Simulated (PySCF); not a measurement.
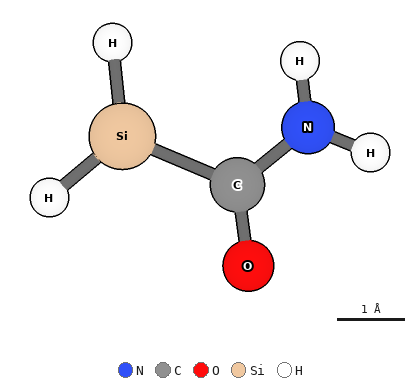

**Figure 1.** The structure as given in the input (ball-and-stick view, seen on its broad side). Bond lengths as drawn: C–N 1.36 Å, C–O 1.22 Å, C–Si 1.87 Å, H–N 1.00 to 1.01 Å and H–Si 1.44 to 1.46 Å.

**Polarizability calculation of CH4NOSi**

The run: polarizability calculation of CH4NOSi, multiplicity 2. Method and program: HF/def2-TZVP, UHF (PySCF 2.14.0).

The geometry comes from this level: GFN2-xTB.

**Input (calc.py)**
```python
# NC(=O)[SiH2]
import numpy
from pyscf import gto
from pyscf.prop.polarizability import uhf

mol = gto.M(
    atom='''
N      0.181149     2.558632    -0.321990
C      1.204965     0.218396    -0.002986
O      3.490211    -0.118618    -0.085642
Si    -0.985568    -2.476222     0.661064
H      1.340175     4.042880    -0.598816
H     -1.686184     2.867867    -0.209854
H     -3.643694    -2.115114     0.045807
H      0.098946    -4.977841     0.512418
''',
    verbose=3,
    charge=0,
    unit='bohr',
    spin=1,
    max_memory=1860,
    basis='def2-tzvp',
)

mf = mol.UHF()
mf.conv_tol = 1e-10
mf.kernel()
if not mf.converged:
    mf = mf.newton().run(mf.mo_coeff, mf.mo_occ)

e_final = mf.e_tot
print(f'total energy: {e_final:.8f} hartree')
pol = uhf.Polarizability(mf)
alpha = pol.polarizability()
print('isotropic polarizability %.4f bohr^3' % (numpy.trace(alpha) / 3))
alpha_w = pol.polarizability_with_freq(freq=0.0774)
beta = pol.hyper_polarizability()
```

Run on 1 thread of Arm Neoverse V1, 24 GiB of memory available, shared host.

Launched with:
```bash
OMP_NUM_THREADS=1 python calc.py
```

**Output**
```
WARN: HOMO -0.107714365376864 >= LUMO -0.107714365376864

converged SCF energy = -458.479565811146  <S^2> = 0.76810207  2S+1 = 2.0180209
total energy: -458.47956581 hartree
isotropic polarizability 47.8217 bohr^3
```

**Results in brief**

```csv
quantity,value
outcome,converged
total energy,−458.479566 hartree
basis functions,154
⟨S²⟩,0.768
dipole moment,3.88 D
wall time,2 min
peak memory,0.66 GiB
```
